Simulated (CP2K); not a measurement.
# AM1 run of C2H6ClISi (SMILES C[Si](C)(Cl)I)

Aim: the energy change on altering one bond length of C2H6ClISi at AM1, from 2 runs. 

Program for the calculation: CP2K 2026.2.

5 further runs of the same task are left out: 2 that didn't finish, 3 set aside as unsound or not needed.

## Step 1: The system as given

C2H6ClISi: 11 atoms, total charge 0, spin state singlet. SMILES: `C[Si](C)(Cl)I`. Geometry: a rough force-field guess.

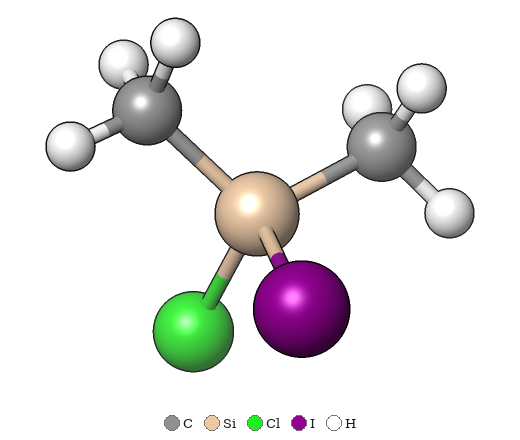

Viewed from a chosen angle; carbon grey, silicon light orange, chlorine green, iodine purple, hydrogen white.

## Step 2: Energy and gradient at AM1

Input file run.inp:

```
&GLOBAL
  PROJECT run
  RUN_TYPE ENERGY_FORCE
  PRINT_LEVEL MEDIUM
&END

&FORCE_EVAL
  METHOD QS
  &DFT
    CHARGE 0
    MULTIPLICITY 1
    ! Quickstep
    &QS
      METHOD AM1
      EPS_DEFAULT 1.0E-10
      &SE
        &COULOMB
          CUTOFF [angstrom] 50
          RC_RANGE [angstrom] 0
        &END
        &EXCHANGE
          CUTOFF [angstrom] 50
          RC_RANGE [angstrom] 0
        &END
      &END
    &END
    ! no periodic images
    &POISSON
      PERIODIC NONE
      POISSON_SOLVER ANALYTIC
    &END
    ! self-consistent field
    &SCF
      SCF_GUESS ATOMIC
      EPS_SCF 1.0E-06
      MAX_SCF 80
      &DIAGONALIZATION
        ALGORITHM STANDARD
      &END
      &MIXING
        METHOD DIRECT_P_MIXING
        ALPHA 0.4
      &END
    &END
    ! extra output
    &PRINT
      &MOMENTS
        PERIODIC F
        REFERENCE COM
        MAX_MOMENT 1
      &END
      &MO ON
        ENERGIES T
        OCCUPATION_NUMBERS T
        NDIGITS 6
        &EACH
          QS_SCF 0
        &END
        ADD_LAST NUMERIC
      &END
      &HIRSHFELD OFF
      &END
    &END
  &END
  ! structure
  &SUBSYS
    ! box in angstrom
    &CELL
      ABC [angstrom] 14.5 14.5 14.1
      PERIODIC NONE
    &END
    &COORD
      C     -1.427200     0.140200     0.580700
      Si     0.013800     0.373700    -0.503200
      C      1.363000    -0.746100    -0.015900
      Cl    -0.427900    -0.022900    -2.448400
      I      0.799700     2.694700    -0.395100
      H     -1.245700     0.423500     1.614300
      H     -2.256300     0.857100     0.260500
      H     -1.822800    -0.821400     0.521200
      H      1.717700    -0.536600     1.069400
      H      2.272500    -0.622900    -0.625300
      H      1.078700    -1.796400    -0.037600
    &END
    &TOPOLOGY
      &CENTER_COORDINATES
      &END
    &END
  &END
  &PRINT
    &FORCES ON
    &END
  &END
&END
```

The run is started by

```
$ OMP_NUM_THREADS=1 cp2k.psmp run.inp > run.out
```

What it wrote:

```text
CP2K| version string:                                       CP2K version 2026.2
[...]
 GLOBAL| Method name                                                        CP2K
[...]
 GLOBAL| Run type                                                   ENERGY_FORCE
[...]
                             - Atoms:                                         11
[...]
                             - Spherical basis functions:                     26
[...]
 Number of electrons:                                                         32
[...]
     1 P_Mix/Diag. 0.40E+00    0.0     0.81239969       -36.2306516720 -3.62E+01
[...]
    21 DIIS/Diag.  0.93E-07    0.0     0.00000034       -42.1264137349 -1.16E-11
  *** SCF run converged in    21 steps ***
  Core-core repulsion energy [eV]:                           2102.72614597094935
  Core Hamiltonian energy [eV]:                             -1860.34683746529345
  Two-electron integral energy [eV]:                        -2777.39464628966425
  Electronic energy [eV]:                                   -3249.04416061012535
  Total energy [eV]:                                        -1146.31801463917623
  Atomic reference energy [eV]:                              1143.51561098172579
  Heat of formation [kcal/mol]:                               -64.62496870714784
[...]
 SE_DIPOLE| Moment [Debye]          0.38413623       1.65121519      -1.90432535
 SE_DIPOLE| Derivative [a.u.]       0.00000000       0.00000000       0.00000000
 ENERGY| Total FORCE_EVAL ( QS ) energy [hartree]            -42.126413734852534
 FORCES| Atomic forces [hartree/bohr]
 FORCES|   Atom     x               y               z               |f|
 FORCES|      1  2.48320821E-03  6.08471883E-02 -2.29183075E-02   6.50676223E-02
 FORCES|      2  5.12710046E-03 -1.28160226E-02  1.08628459E-02   1.75652787E-02
 FORCES|      3  9.41087017E-03  2.22879166E-02  3.07207443E-02   3.91034504E-02
 FORCES|      4 -5.22075336E-03 -2.58027760E-03 -1.18114085E-02   1.31690345E-02
 FORCES|      5  3.21350428E-03  1.04684695E-02  1.79583634E-03   1.10968686E-02
 FORCES|      6  7.12990979E-03  3.56401416E-04  2.07024090E-02   2.18986843E-02
 FORCES|      7  5.33324167E-03 -7.29268135E-03  9.15181785E-04   9.08098154E-03
 FORCES|      8 -1.86739025E-02 -5.13376232E-02 -4.54396503E-04   5.46303273E-02
 FORCES|      9 -9.03706672E-03 -3.72061449E-03 -2.03001708E-02   2.25301682E-02
 FORCES|     10  6.27228878E-03  1.63666821E-04 -7.56626508E-03   9.82938251E-03
 FORCES|     11 -6.03840079E-03 -1.63764235E-02 -1.94646892E-03   1.75624107E-02
 FORCES| Sum    -1.66533454E-16  2.77555756E-17 -2.84494650E-16
 FORCES| Total atomic force                                       3.30818635E-16
[...]
```

It took 0.84 s on 1 thread of Intel Xeon 6975P-C (Granite Rapids), shared host; peak memory 0.19 GiB.

## Step 3: The distorted shape, same level

Input file job.inp:

```
&GLOBAL
  PROJECT_NAME job
  RUN_TYPE ENERGY_FORCE
  PRINT_LEVEL MEDIUM
&END
&FORCE_EVAL
  METHOD QUICKSTEP
  &DFT
    CHARGE 0
    MULTIPLICITY 1
    &QS
      METHOD AM1
      EPS_DEFAULT 1.0E-10
      &SE
        &COULOMB
          CUTOFF [angstrom] 50
          RC_RANGE [angstrom] 0
        &END
        &EXCHANGE
          CUTOFF [angstrom] 50
          RC_RANGE [angstrom] 0
        &END
      &END
    &END
    # no periodic images
    &POISSON
      PERIODIC NONE
      POISSON_SOLVER ANALYTIC
    &END
    # self-consistent field
    &SCF
      SCF_GUESS ATOMIC
      EPS_SCF 1.0E-06
      MAX_SCF 80
      &DIAGONALIZATION
        ALGORITHM STANDARD
      &END
      &MIXING
        METHOD DIRECT_P_MIXING
        ALPHA 0.4
      &END
    &END
    # extra output
    &PRINT
      &MOMENTS
        PERIODIC F
        REFERENCE COM
        MAX_MOMENT 1
      &END
      &MO ON
        ENERGIES T
        OCCUPATION_NUMBERS T
        NDIGITS 6
        &EACH
          QS_SCF 0
        &END
        ADD_LAST NUMERIC
      &END
      &HIRSHFELD OFF
      &END
    &END
  &END
  &SUBSYS
    &CELL
      ABC [angstrom] 14.5 14.5 14.2
      PERIODIC NONE
    &END
    &COORD
      C     -1.640031     0.014493    -0.070514
      Si    -0.199031     0.247993    -1.154414
      C      1.150169    -0.871807    -0.667114
      Cl    -0.640731    -0.148607    -3.099614
      I      0.586869     2.568993    -1.046314
      H     -1.458531     0.297793     0.963086
      H     -2.469131     0.731393    -0.390714
      H     -2.035631    -0.947107    -0.130014
      H      1.717700    -0.536600     1.069400
      H      2.059669    -0.748607    -1.276514
      H      0.865869    -1.922107    -0.688814
    &END
    &TOPOLOGY
      &CENTER_COORDINATES
      &END
    &END
  &END
  # extra output
  &PRINT
    &FORCES ON
    &END
  &END
&END
```

The run is started by

```
$ OMP_NUM_THREADS=1 cp2k.psmp -i job.inp > job.out 2>&1
```

What it wrote:

```text
CP2K| version string:                                       CP2K version 2026.2
[...]
 GLOBAL| Method name                                                        CP2K
[...]
 GLOBAL| Run type                                                   ENERGY_FORCE
[...]
                             - Atoms:                                         11
[...]
                             - Spherical basis functions:                     26
[...]
 Number of electrons:                                                         32
[...]
     1 P_Mix/Diag. 0.40E+00    0.0     0.81433429       -36.3473420160 -3.63E+01
[...]
    22 DIIS/Diag.  0.12E-06    0.0     0.00000043       -42.0009705144 -1.56E-12
  *** SCF run converged in    22 steps ***
  Core-core repulsion energy [eV]:                           2078.08889091177525
  Core Hamiltonian energy [eV]:                             -1855.72647082033859
  Two-electron integral energy [eV]:                        -2730.53390221068503
  Electronic energy [eV]:                                   -3220.99342192568110
  Total energy [eV]:                                        -1142.90453101390608
  Atomic reference energy [eV]:                              1143.51561098172579
  Heat of formation [kcal/mol]:                                14.09183994351693
[...]
 SE_DIPOLE| Moment [Debye]          0.23835940       1.69105905      -2.17333254
 SE_DIPOLE| Derivative [a.u.]       0.00000000       0.00000000       0.00000000
 ENERGY| Total FORCE_EVAL ( QS ) energy [hartree]            -42.000970514351152
 FORCES| Atomic forces [hartree/bohr]
 FORCES|   Atom     x               y               z               |f|
 FORCES|      1  1.85746214E-03  6.09550576E-02 -2.30662211E-02   6.51998448E-02
 FORCES|      2  1.33842209E-02 -1.52290054E-02  2.25295867E-02   3.03091117E-02
 FORCES|      3  1.97845328E-02  3.02915007E-02  6.61750187E-02   7.54197312E-02
 FORCES|      4 -4.63235425E-03 -2.98855015E-03 -1.15451618E-02   1.27937836E-02
 FORCES|      5  3.17327830E-03  1.05971529E-02  1.71829575E-03   1.11947257E-02
 FORCES|      6  7.18823665E-03  3.43829243E-04  2.05860820E-02   2.18076990E-02
 FORCES|      7  5.28817793E-03 -7.32766707E-03  9.49376818E-04   9.08629995E-03
 FORCES|      8 -1.86455132E-02 -5.13279110E-02 -4.50987400E-04   5.46114731E-02
 FORCES|      9 -3.27399956E-02 -1.90025643E-02 -9.80963365E-02   1.05147021E-01
 FORCES|     10  5.73540223E-03  2.20267511E-03  9.38826323E-03   1.12198976E-02
 FORCES|     11 -3.93447933E-04 -8.51451765E-03  1.18120836E-02   1.45663012E-02
 FORCES| Sum    -1.06858966E-15 -9.85322934E-16  1.52655666E-16
 FORCES| Total atomic force                                       1.46152280E-15
[...]
```

Wall time 0.86 s (1 thread of Intel Xeon 6975P-C (Granite Rapids), shared host); peak memory 0.19 GiB.

## Step 4: Outcome

Level: AM1.

```
                                                         quantity           value
                                        first shape: total energy    -42.12641 Eh
                                       first shape: dipole moment          2.55 D
                                         first shape: HOMO energy       -10.49 eV
           first shape: heat of formation at this unrelaxed shape  -64.6 kcal/mol
                            first shape: largest force on an atom      3.346 eV/Å
                                    distorted shape: total energy    -42.00097 Eh
                                   distorted shape: dipole moment          2.76 D
                                     distorted shape: HOMO energy       -10.41 eV
       distorted shape: heat of formation at this unrelaxed shape   14.1 kcal/mol
                        distorted shape: largest force on an atom      5.407 eV/Å
energy change with the C3–H9 bond stretched from 1.161 to 1.857 Å        3.413 eV
```

What this shows: One bond (distorted shape) is far stretched, which a spin-restricted single reference describes badly. With the C3–H9 bond stretched from 1.161 to 1.857 Å the energy rises by 3.41 eV (329 kJ/mol). The first shape isn't relaxed at this level, so the change isn't measured from a minimum. A restricted reference can't describe the breaking bond well at this length. The largest force (first shape) is 3.35 eV/Å: the shape isn't a stationary point for this species at this level.
